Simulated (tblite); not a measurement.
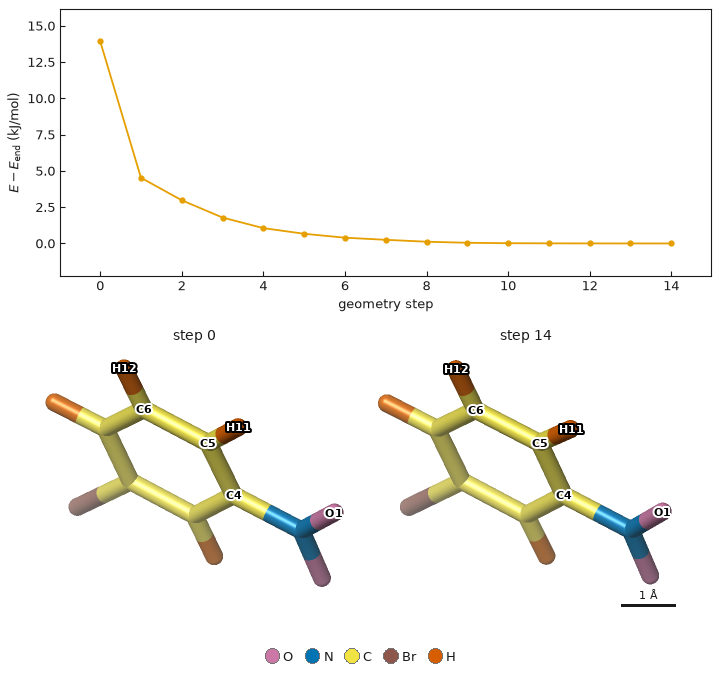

First and last geometry of a relaxation of C$_{6}$H$_{4}$BrNO$_{2}$, with the history of the run. The picture is a stick view, seen from a free direction.

These are results of GFN2-xTB geometry optimisation, gas phase in tblite, not measurements. 

Read the history and describe the run.

It converged. Over 14 geometry steps the energy falls by 13.9 kJ/mol. An O atom moves most after the best rigid fit: 0.069 Å. Largest moves by element: O 0.069 Å, H 0.047 Å, N 0.029 Å, C 0.019 Å, Br 0.011 Å. Near-neighbour distances that change, for instance: N–O 1.254 → 1.210 Å, C–C 1.411 → 1.388 Å, C–N 1.464 → 1.448 Å, C–H 1.088 → 1.079 Å. Bond angles that change, for instance: C–C–H 118.9° → 121.6°.

```tsv
step	E − E(0), kJ/mol
0	0.00
1	-9.42
2	-10.97
3	-12.16
4	-12.89
5	-13.28
6	-13.55
7	-13.69
8	-13.83
9	-13.90
10	-13.93
11	-13.94
12	-13.94
13	-13.95
14	-13.95
```
